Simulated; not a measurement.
## GaP: band edges, effective masses and transport

Wanted: the gap, valleys, effective masses and constant-relaxation-time transport of GaP.

Main program and level: unnamed code; DFT r2SCAN, scalar-relativistic, plane waves, PAW; PAW set soft_1.

## Step 1: Set-up

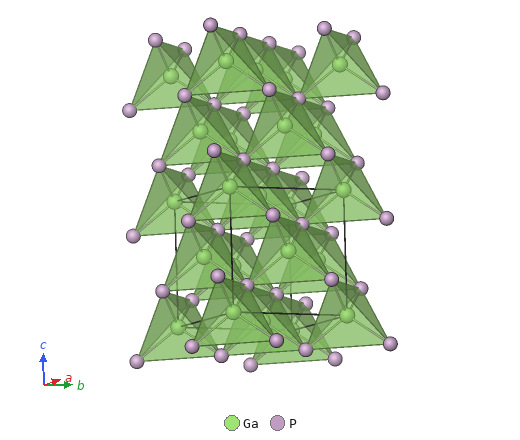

The starting structure, seen from a free direction (gallium green, phosphorus pink). 1×1×2 cells are drawn. This picture shows the conventional cell, with its axes. Some periodic images of atoms are drawn too.

## Step 2: A first look on a coarse mesh

A coarse mesh with broad smearing shows cheaply whether there is a gap and how far the cell is from rest. The later settings follow from it.

input.yaml

```yaml
crystal:
  lattice:
    - [0.0, 2.7255, 2.7255]
    - [2.7255, 0.0, 2.7255]
    - [2.7255, 2.7255, 0.0]
  atoms:
    - { symbol: Ga, position: [0.0, 0.0, 0.0] }
    - { symbol: P, position: [0.25, 0.25, 0.25] }
kpoints:
  mp_grid: { grid: [6, 6, 6] }
hamiltonian:
  xc: r2scan
  pseudopotentials: { kind: paw, paw: { folder: soft_1 } }
scf:
  occupations: { method: gaussian, width: 0.1 }
output:
  forces: true
  stress: true
  eigenvalues: true
```

Command:

```console
$ dft run input.yaml --threads 4 --pin off --max-ram 16384MiB --backend cpu --events-out ev --progress --plain --runs-dir out
```

Numbers of over 12 decimals in the logs are rounded to 6 here.

Output:

```text
Engine: dft, aarch64-unknown-linux-gnu
Pseudopotentials: kind: paw
Pseudopotential: Ga, paw, valence charge 13, recommended cutoff 500 eV (meta_gga), soft_1/Ga.paw
Pseudopotential: P, paw, valence charge 5, recommended cutoff 500 eV (meta_gga), soft_1/P.paw
Functional definition: r2SCAN
  parameter k0 = 0.174
  parameter k1 = 0.065
  parameter a1 = 4.9479
  exchange = r2scan_x(k0 = k0, k1 = k1, a1 = a1)
  correlation = r2scan_c
Crystal: 2 atoms, lattice volume = 40.492 Å³
Basis set: ecut = 500 eV, 965 PW (Γ), exchange–correlation on 120×120×120 points (64 copies of the dense FFT grid, shifted against one another)
Bands: 13, of which v1, the nominal top of the filled ones, is band 9 counted from 1 (8 counted from 0)
Symmetry: 24 space group operations
Space group: F-43m (ITA 216), of the structure as read, at distance tolerance 3.4e-5 Å
k-points: 16 of 216 (time reversal used)
Non-local potential: Ga, projectors of the file, l = 0: 2, l = 1: 2, l = 2: 3, l = 3: 1
Non-local potential: P, projectors of the file, l = 0: 2, l = 1: 2, l = 2: 1
PAW form: soft (Blöchl's): semilocal exchange-correlation on the pseudo side does not see the compensation charge
PAW frozen core: Ga, regenerated for the run's functional (the file was generated under x = pbe(κ = 0.804, μ = 0.219515), c = pbe(β = 0.066725))
PAW frozen core: P, regenerated for the run's functional (the file was generated under x = pbe(κ = 0.804, μ = 0.219515), c = pbe(β = 0.066725))
PAW one-centre angular grid: Ga, 590 points (default); XC on 160 Gauss nodes
PAW one-centre angular grid: P, 302 points (default); XC on 160 Gauss nodes
Initial density: superposition of atomic densities (chi_scale 0.1, normalization cell, long waves kept (reshape's long-wave potential 0.00 eV rms))
Initial wavefunctions: pseudopotential atomic-orbital guess
Functional: x = r2scan, c = r2scan; τ floored in thin density (d = 2e-4 eV/Å³)
SCF iter   1: F=—  HF=-4550.475212 eV  |F-HF|=—  |Δ(HF+E_count)|=         —  Δρ=5.03e-2  dr2=6.78e-1  dr2_τ=1.73e-2  ethr=3.10e-3  ⟨swp⟩=6.1  Hψ=1418  notcnv=0
preconditioner: auto → none  [insulator: Δε(μ)=2.138 eV  Ē_g=16.231 eV  σ=0.100 eV  W_gap=1.00  n_scr=14 (ndim 8)  ℏωp=24.8 eV  f_vac=0.000  D(μ)=0.00/eV (n_scr^D=0)  ε∞_Penn≈3.3]
SCF iter   2: F=—  HF=-4550.454521 eV  |F-HF|=—  |Δ(HF+E_count)|=   2.07e-2  Δρ=2.33e-2  dr2=1.08e-1  dr2_τ=8.56e-4  ethr=3.10e-3  ⟨swp⟩=2.2  Hψ=420  notcnv=0
SCF iter   3: F=—  HF=-4550.478601 eV  |F-HF|=—  |Δ(HF+E_count)|=   2.41e-2  Δρ=5.36e-3  dr2=8.07e-3  dr2_τ=4.22e-4  ethr=6.03e-4  ⟨swp⟩=2.0  Hψ=275  notcnv=0
SCF iter   4: F=—  HF=-4550.477970 eV  |F-HF|=—  |Δ(HF+E_count)|=   6.31e-4  Δρ=8.21e-4  dr2=1.37e-4  dr2_τ=1.75e-6  ethr=4.48e-5  ⟨swp⟩=2.0  Hψ=266  notcnv=0
SCF iter   5: F=—  HF=-4550.477938 eV  |F-HF|=—  |Δ(HF+E_count)|=   3.29e-5  Δρ=1.92e-4  dr2=1.56e-5  dr2_τ=2.54e-7  ethr=7.61e-7  ⟨swp⟩=2.0  Hψ=352  notcnv=0
SCF iter   6: F=—  HF=-4550.477931 eV  |F-HF|=—  |Δ(HF+E_count)|=   7.12e-6  Δρ=7.46e-5  dr2=2.86e-6  dr2_τ=1.24e-8  ethr=8.69e-8  ⟨swp⟩=2.1  Hψ=349  notcnv=0
SCF iter   7: F=—  HF=-4550.477929 eV  |F-HF|=—  |Δ(HF+E_count)|=   1.05e-6  Δρ=1.35e-5  dr2=1.09e-7  dr2_τ=3.24e-10  ethr=1.59e-8  ⟨swp⟩=2.0  Hψ=350  notcnv=0
SCF iter   8: F=-4550.477929 eV  HF=-4550.477929 eV  |F-HF|=1.22e-9  |Δ(HF+E_count)|=   4.47e-8  Δρ=1.38e-6  dr2=1.21e-9  dr2_τ=5.91e-12  ethr=5.56e-10  ⟨swp⟩=6.0  Hψ=1067  notcnv=0
SCF 1 converged in 8 iterations: F = -4550.477929 eV  dr2 = 1.21e-9
  greatest PAW one-centre occupation: 0.993 electrons in one spin orbital (limit 2), on the Ga atom at site 0 (counted from 0), in its partial waves of l = 2
SCF converged after 8 iterations
Free energy (F): -4550.477929 eV
Harris-Foulkes:  -4550.477929 eV  (|F-HF|=1.22e-9)
Internal energy: -4550.477929 eV  (E = F + TS)
E sigma→0 (E₀):  -4550.477929 eV
Fermi energy:    7.838280 eV
--- Per-component energies (eV) ---
  E_band       = -67.777386
  E_kinetic    = 180.134310
  E_local      = -1678.008034  (includes V_loc(G=0)·N_el)
  E_nonlocal   = -58.960338
  E_hartree    = 1018.555557
  E_xc         = -125.727754
  E_vxc        = -123.124275  (∫ρ·V_xc dr)
  E_paw        = -2573.203253  (= ΣΔE_a)
  E_vpaw       = -430.821526  (= ΣTr[D̂ρ^β])
  E_aug_tail   = 0.000030  (compensation charges beyond the density's cutoff)
  E_vtau       = 5.890223  (kinetic-family band-sum trace: ∫τ·v_τ [+ j·A + Jᵃ·Aᵃ] dr)
  E_ewald      = -1312.524540
  E_core_change = -0.743908  (= ΣΔE_core)
  E_smearing   = -0.000000  (= −TS)
  E_closure    = 0.000000  (closes the sum)
  Σ components = -4550.477929   (vs F -4550.477929, Δ=0.00e0)
--- Forces (eV/Å), atoms counted from 1 ---
  atom   1  Ga    -0.00000000     0.00000000    -0.00000000
  atom   2  P     -0.00000000     0.00000000    -0.00000000
  max |Σ_I F_I| component: 3.19e-16 eV/Å
--- Stress (GPa, compression-positive) ---
        0.065477      -0.000000      -0.000000
       -0.000000       0.065477       0.000000
       -0.000000       0.000000       0.065477
  P = ⅓ Tr σ = 0.0655 GPa (0.655 kbar)
--- Band table (eV; the first three rows and the last of 16) ---
  k-point 0: bands = [... 5 lower, -6.1367, 6.8855, 6.8855, 6.8855, 9.2490, 11.0566, 11.0566, 11.0566]
  k-point 1: bands = [... 5 lower, -5.7611, 4.4741, 6.4990, 6.4990, 9.7126, 11.6318, 11.6318, 12.3623]
  k-point 2: bands = [... 5 lower, -4.7687, 1.5273, 5.9369, 5.9369, 9.1611, 12.0234, 12.0234, 15.0660]
  k-point 15: bands = [... 5 lower, -2.9697, 0.0895, 3.3797, 3.5032, 10.6675, 10.8738, 14.9433, 14.9857]
```

Wall time 1.5 s (4 threads of Arm Neoverse V1, shared host); peak memory 0.41 GiB.

Reading the cycles: dr2 is the Hartree energy of the density residual (eV), the measure of convergence; HF is the Harris–Foulkes estimate of the energy, which meets the free energy F at convergence.

This step gave:

| Property | Result |
| --- | --- |
| free energy | -4550.4779 eV |
| pressure | 0.06548 GPa |
| energy per atom | -2275.2390 eV |
| volume per atom | 20.25 Å³/atom |
| VBM k | 0, 0, 0 |
| CBM k | 0, -0.5, -0.5 |
| gap on the ground-state mesh | 1.906 eV |
| direct gap on the ground-state mesh | 2.364 eV |

The cell starts near rest (0.1 GPa), and the mesh shows a gap of 1.91 eV.

## Step 3: Relaxing the structure

Band edges move by tens of meV for each per cent of volume, so cell and ions are relaxed before anything is read from the bands.

input.yaml, the sections that differ from step 2:

```yaml
kpoints:
  mp_grid: { grid: [8, 8, 8] }
scf:
  occupations: { method: gaussian, width: 0.02 }
relax:
  adjacent_minimum: "off"
  f_tol: 0.005
  max_steps: 80
  cell: { stress_tol: 0.05 }
# crystal, hamiltonian, output: as in step 2
```

Output:

```text
[...]
Crystal: 2 atoms, lattice volume = 40.492 Å³
Basis set: ecut = 500 eV, 965 PW (Γ), exchange–correlation on 120×120×120 points (64 copies of the dense FFT grid, shifted against one another)
Bands: 13, of which v1, the nominal top of the filled ones, is band 9 counted from 1 (8 counted from 0)
Symmetry: 24 space group operations
[...]
k-points: 29 of 512 (time reversal used)
[...]
SCF iter   1: F=—  HF=-4550.486022 eV  |F-HF|=—  |Δ(HF+E_count)|=         —  Δρ=5.01e-2  dr2=6.69e-1  dr2_τ=1.71e-2  ethr=3.10e-3  ⟨swp⟩=6.4  Hψ=2626  notcnv=0
[...]
SCF iter   8: F=-4550.489958 eV  HF=-4550.489958 eV  |F-HF|=1.18e-9  |Δ(HF+E_count)|=   4.44e-8  Δρ=1.39e-6  dr2=1.23e-9  dr2_τ=6.35e-12  ethr=5.56e-10  ⟨swp⟩=6.0  Hψ=1901  notcnv=0
SCF 1 converged in 8 iterations: F = -4550.489958 eV  dr2 = 1.23e-9
[...]
relax step   1: F+E_penalty+E_count = -4550.48995759 eV  Δ(F+E_penalty+E_count) = +0.000e0 eV  max|allowed force component| = 1.411e-16 eV/Å  Δτ_max = 0.0000 Å  P = +0.037 GPa  Ω = 40.492 Å³  (8 SCF iters, dr2 threshold 1.00e-7 eV, accepted)
[...]
iter 1 solved again at ethr=1.61e-6 eV; its pass at ethr=3.10e-3 eV (dr2=2.91e-4 eV) is discarded
SCF iter   1: F=—  HF=-4550.489958 eV  |F-HF|=—  |Δ(HF+E_count)|=         —  Δρ=4.20e-6  dr2=2.96e-9  dr2_τ=1.52e-10  ethr=1.61e-6  ⟨swp⟩=2.7  Hψ=3549  notcnv=0
eigensolver tolerance schedule: the retry pair's looser diagonalisation over-reported the residual by 98323.20 of it (diagonalisation noise at an unbounded share of the residual, at the tolerance the schedule requests for it); recorded, not acted on — ethr = c·dr2/N_el stays at c = 1.0e-1
[...]
SCF iter   2: F=—  HF=-4550.489958 eV  |F-HF|=—  |Δ(HF+E_count)|=   1.57e-7  Δρ=3.48e-6  dr2=2.87e-9  dr2_τ=1.75e-10  ethr=1.64e-11  ⟨swp⟩=4.1  Hψ=976  notcnv=0
[...]
SCF iter   6: F=-4550.489958 eV  HF=-4550.489958 eV  |F-HF|=9.09e-13  |Δ(HF+E_count)|=  4.55e-12  Δρ=1.47e-8  dr2=4.09e-14  dr2_τ=2.44e-15  ethr=1.00e-12  ⟨swp⟩=5.9  Hψ=1895  notcnv=0
SCF 2 converged in 6 iterations: F = -4550.489958 eV  dr2 = 4.09e-14
relax step   2: F+E_penalty+E_count = -4550.48995759 eV  Δ(F+E_penalty+E_count) = -8.167e-10 eV  max|allowed force component| = 1.527e-16 eV/Å  Δτ_max = 0.0000 Å  P = +0.037 GPa  Ω = 40.492 Å³  stress off target by 3.71e-2 GPa  SCF on the basis re-selected at this cell (its energy is not comparable with the rows above)  (6 SCF iters)
basis re-selected at this cell: Δ(F+E_penalty+E_count) = -8.167e-10 eV, ΔP = +0.000 GPa vs the last step (what re-selecting the basis moved, of the pressure what is left beyond the Pulay correction that the steps carried, after the strain that the cell walked since its last selection, with what the two solves' SCF thresholds leave and, on support functions, any second-order correction that the steps lacked; it is no  [...]
SCF converged after 6 iterations
Free energy (F): -4550.489958 eV
[...]
Internal energy: -4550.489958 eV  (E = F + TS)
E sigma→0 (E₀):  -4550.489958 eV
Fermi energy:    7.828611 eV
[...]
--- Stress (GPa, compression-positive) ---
        0.037142       0.000000      -0.000000
        0.000000       0.037142       0.000000
       -0.000000       0.000000       0.037142
  P = ⅓ Tr σ = 0.0371 GPa (0.371 kbar)
--- Band table (eV; the first three rows and the last of 29) ---
  k-point 0: bands = [... 5 lower, -6.1415, 6.8804, 6.8804, 6.8804, 9.2446, 11.0544, 11.0544, 11.0544]
  k-point 1: bands = [... 5 lower, -5.9277, 5.2571, 6.6415, 6.6415, 9.7736, 11.4205, 11.4205, 11.7392]
  k-point 2: bands = [... 5 lower, -5.3251, 2.9158, 6.1887, 6.1887, 9.4262, 11.9503, 11.9503, 13.7690]
  k-point 28: bands = [... 5 lower, -2.9514, 0.1479, 3.1701, 3.3400, 11.9135, 12.1759, 13.4234, 13.4640]
--- Relaxed structure (1 steps of the walk, 1 accepted, 1 SCFs on fresh bases) ---
  F+E_penalty+E_count = -4550.48995759 eV   max|allowed force component| = 1.527e-16 eV/Å   (the final SCF, on the basis selected at the relaxed cell)
  cell:  # Å, volume = 40.4919 Å³
    - [0.0, 2.7255, 2.7255]
    - [2.7255, 0.0, 2.7255]
    - [2.7255, 2.7255, 0.0]
  atoms:
    - { symbol: Ga, position: [0.0, 0.0, 0.0] }
    - { symbol: P, position: [0.250000, 0.250000, 0.250000] }
```

The job ended after 2.7 s (4 threads; peak memory 0.44 GiB; 9.7 s of CPU time).

Little changed from the start: no atom moved by 0.005 Å and no cell edge by 0.1 %.

This step gave:

- free energy: -4550.4900 eV
- pressure: 0.03714 GPa
- energy per atom: -2275.2450 eV
- CBM k: 0, 0.375, 0.375
- gap on the ground-state mesh: 1.897 eV

## Step 4: Tight relaxation

The runs that follow take small differences, which need a base closer to rest than an ordinary relaxation gives.

input.yaml, the sections that differ from step 3:

```yaml
scf:
  occupations: { method: fixed }
relax:
  adjacent_minimum: "off"
  f_tol: 0.001
  max_steps: 60
  cell: { stress_tol: 0.01 }
# crystal, kpoints, hamiltonian, output: as in step 3
```

Output:

```text
[...]
Crystal: 2 atoms, lattice volume = 40.492 Å³
Basis set: ecut = 500 eV, 965 PW (Γ), exchange–correlation on 120×120×120 points (64 copies of the dense FFT grid, shifted against one another)
Bands: 13, of which v1, the nominal top of the filled ones, is band 9 counted from 1 (8 counted from 0)
Symmetry: 24 space group operations
[...]
k-point 28: bands = [... 5 lower, -2.9545, 0.1454, 3.1676, 3.3376, 11.9095, 12.1706, 13.4195, 13.4591]
--- Relaxed structure (2 steps of the walk, 2 accepted, 1 SCFs on fresh bases) ---
[...]
cell:  # Å, volume = 40.5045 Å³
    - [0, 2.725782, 2.725782]
    - [2.725782, 0, 2.725782]
    - [2.725782, 2.725782, 0]
  atoms:
    - { symbol: Ga, position: [0, 0, 0] }
    - { symbol: P, position: [0.25, 0.25, 0.25] }
[key lines of the parts left out:]
SCF converged after 7 iterations
Free energy (F): -4550.489956 eV
Fermi energy:    6.876485 eV
P = ⅓ Tr σ = 0.0099 GPa (0.099 kbar)
```

The job ended after 3.6 s (4 threads; peak memory 0.44 GiB; 13 s of CPU time).

Little changed from the start: no atom moved by 0.005 Å and no cell edge by 0.1 %.

This step gave:

| Quantity | Value |
| --- | --- |
| pressure | 0.009869 GPa |
| direct gap on the ground-state mesh | 2.361 eV |

## Step 5: Band mesh and path

A mesh of 18×18×18 points at fixed density shows where the extrema lie and feeds the interpolation.

input.yaml

```yaml
crystal:
  lattice:
    - [0.0, 2.7257815497, 2.7257815497]
    - [2.7257815497, 0.0, 2.7257815497]
    - [2.7257815497, 2.7257815497, 0.0]
  atoms:
    - { symbol: Ga, position: [0.0, 0.0, 0.0] }
    - { symbol: P, position: [0.25, 0.25, 0.25] }
kpoints:
  mp_grid: { grid: [8, 8, 8] }
  band_path:
    path:
      - [[0.0, 0.0, 0.0], [-0.5, -0.5, 0.0], [-0.375, -0.375, 0.25]]
      - [[-0.375, 0.0, 0.375], [0.0, 0.0, 0.0], [0.0, 0.0, 0.5], [-0.5, -0.25, 0.25], [-0.5, -0.5, 0.0]]
    npoints: 8
hamiltonian:
  xc: r2scan
  pseudopotentials: { kind: paw, paw: { folder: soft_1 } }
scf:
  occupations: { method: gaussian, width: 0.01 }
  n_extra_bands: 8
output:
  eigenvalues: true
  boltztrap: { nscf_kmesh: [18, 18, 18] }
checkpoint:
  read: start.run
  write: ck
  compress: false
  write_wavefunctions: false
  write_every: 100000
```

Output:

```text
[...]
Crystal: 2 atoms, lattice volume = 40.504 Å³
Basis set: ecut = 500 eV, 965 PW (Γ), exchange–correlation on 120×120×120 points (64 copies of the dense FFT grid, shifted against one another)
Bands: 17, of which v1, the nominal top of the filled ones, is band 9 counted from 1 (8 counted from 0)
Symmetry: 24 space group operations
[...]
k-points: 29 of 512 (time reversal used)
[...]
Stability of the state it starts from, as read at its close in the unpolarized treatment: not read negative (Ritz values of 1 − χ₀K, real part plus size of imaginary part, from 2.6 to 3.5, by its mixing steps under the symmetry group of the SCF that read it)
[...]
SCF iter   3: F=-4550.489956 eV  HF=-4550.489956 eV  |F-HF|=7.79e-10  |Δ(HF+E_count)|=   1.43e-9  Δρ=2.06e-6  dr2=1.21e-9  dr2_τ=4.10e-11  ethr=2.51e-11  ⟨swp⟩=1.0  Hψ=1344  notcnv=0
SCF 1 converged in 3 iterations: F = -4550.489956 eV  dr2 = 1.21e-9
[...]
NSCF: frozen V_eff on 50 k-points
[...]
SCF converged after 3 iterations
Free energy (F): -4550.489956 eV
[...]
Internal energy: -4550.489956 eV  (E = F + TS)
E sigma→0 (E₀):  -4550.489956 eV
Fermi energy:    7.824960 eV
[...]
--- Band table (eV; the first three rows and the last of 29) ---
  k-point 0: bands = [... 5 lower, -6.1430, 6.8765, 6.8765, 6.8765, 9.2379, 11.0505, 11.0505, 11.0505, ... 4 higher]
  k-point 1: bands = [... 5 lower, -5.9293, 5.2533, 6.6376, 6.6376, 9.7679, 11.4165, 11.4165, 11.7344, ... 4 higher]
  k-point 2: bands = [... 5 lower, -5.3269, 2.9126, 6.1851, 6.1851, 9.4212, 11.9463, 11.9463, 13.7633, ... 4 higher]
  k-point 28: bands = [... 5 lower, -2.9545, 0.1454, 3.1676, 3.3376, 11.9095, 12.1705, 13.4195, 13.4591, ... 4 higher]
```

It took 5.3 s on 4 threads; peak memory 0.41 GiB.

Electronic bands along the path, in eV, zero at the Fermi level of the run; v1 is the highest filled band, c1 the lowest empty one:

```csv
point,v3,v2,v1,c1,c2,c3,c4
Γ,-0.95,-0.95,-0.95,1.41,3.23,3.23,3.23
X,-7.90,-3.75,-3.75,0.96,1.15,10.36,10.36
U,-7.68,-5.03,-3.30,1.52,4.23,7.82,7.87
jump to K,-7.68,-5.03,-3.30,1.52,4.23,7.82,7.87
Γ,-0.95,-0.95,-0.95,1.41,3.23,3.23,3.23
L,-7.79,-2.12,-2.12,1.09,4.09,4.09,7.88
W,-7.68,-4.66,-4.49,4.08,4.35,5.59,5.63
X,-7.90,-3.75,-3.75,0.96,1.15,10.36,10.36
```

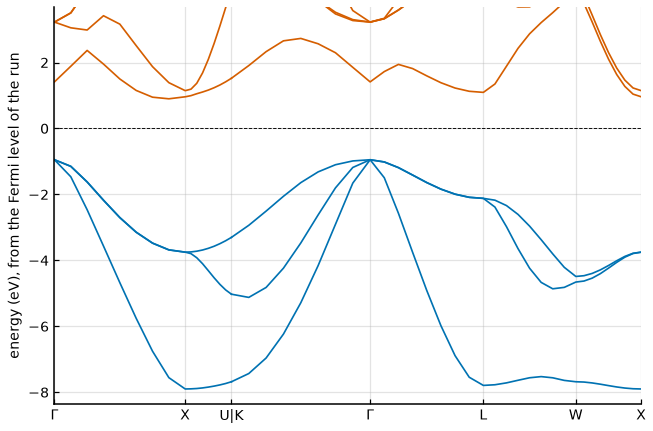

Electronic bands along the path; lines of filled and empty bands in two colours.

The path shows an indirect gap of 1.85 eV (valence top at Γ, conduction bottom between Γ and X). The least direct gap is 2.36 eV.

## Step 6: Search between mesh points

An extremum need not lie on a mesh point. Small steps around each candidate give slope and curvature, and a Newton step moves towards the true extremum.

input.yaml, the sections that differ from step 5:

```yaml
kpoints:
  mp_grid: { grid: [8, 8, 8] }
output:
  eigenvalues: true
  eigenstates:
    kpoints:
      - [0.0, 0.444444444, 0.444444444]
      - [0.0, 0.468500706, 0.468500706]
      - [0.024056261, 0.444444444, 0.468500706]
      - [0.024056261, 0.468500706, 0.444444444]
      - [0.017010345, 0.46145479, 0.478465135]
      - [-0.017010345, 0.46145479, 0.444444444]
      - [0.017010345, 0.478465135, 0.46145479]
      - [-0.017010345, 0.444444444, 0.46145479]
      - [0.034020691, 0.46145479, 0.46145479]
      - [0.0, 0.427434099, 0.46145479]
      - [0.0, 0.420388183, 0.420388183]
      - [-0.024056261, 0.444444444, 0.420388183]
      - [-0.024056261, 0.420388183, 0.444444444]
      - [-0.017010345, 0.427434099, 0.410423754]
      - [0.017010345, 0.427434099, 0.444444444]
      - [-0.017010345, 0.410423754, 0.427434099]
      - [0.017010345, 0.444444444, 0.427434099]
      - [-0.034020691, 0.427434099, 0.427434099]
      - [0.0, 0.46145479, 0.427434099]
# crystal, hamiltonian, scf, checkpoint: as in step 5
```

Output:

```text
[...]
Crystal: 2 atoms, lattice volume = 40.504 Å³
Basis set: ecut = 500 eV, 965 PW (Γ), exchange–correlation on 120×120×120 points (64 copies of the dense FFT grid, shifted against one another)
Bands: 17, of which v1, the nominal top of the filled ones, is band 9 counted from 1 (8 counted from 0)
Symmetry: 24 space group operations
[...]
k-points: 29 of 512 (time reversal used)
[...]
SCF iter   3: F=-4550.489956 eV  HF=-4550.489956 eV  |F-HF|=7.79e-10  |Δ(HF+E_count)|=   1.43e-9  Δρ=2.06e-6  dr2=1.21e-9  dr2_τ=4.10e-11  ethr=2.51e-11  ⟨swp⟩=1.0  Hψ=1344  notcnv=0
SCF 1 converged in 3 iterations: F = -4550.489956 eV  dr2 = 1.21e-9
[...]
SCF converged after 3 iterations
Free energy (F): -4550.489956 eV
[...]
Internal energy: -4550.489956 eV  (E = F + TS)
E sigma→0 (E₀):  -4550.489956 eV
Fermi energy:    7.824960 eV
[...]
--- Band table (eV; the first three rows and the last of 29) ---
  k-point 0: bands = [... 5 lower, -6.1430, 6.8765, 6.8765, 6.8765, 9.2379, 11.0505, 11.0505, 11.0505, ... 4 higher]
  k-point 1: bands = [... 5 lower, -5.9293, 5.2533, 6.6376, 6.6376, 9.7679, 11.4165, 11.4165, 11.7344, ... 4 higher]
  k-point 2: bands = [... 5 lower, -5.3269, 2.9126, 6.1851, 6.1851, 9.4212, 11.9463, 11.9463, 13.7633, ... 4 higher]
  k-point 28: bands = [... 5 lower, -2.9545, 0.1454, 3.1676, 3.3376, 11.9095, 12.1705, 13.4195, 13.4591, ... 4 higher]
```

The job ended after 1.7 s (4 threads; peak memory 0.4 GiB).

(Continued in part 2 of 2.)

[Launcher and loader lines and one remark on files are left out of these logs.]

[Logs are printed without paths, hosts, clocks, repeated set-up lines and the standing remarks that a program may print on its own settings, such as how far it seeks lower states.]

[Hosts, paths, dates, database ids (printed as entryN), source tags and the programs' standing remarks are cut or masked in the printed files.]
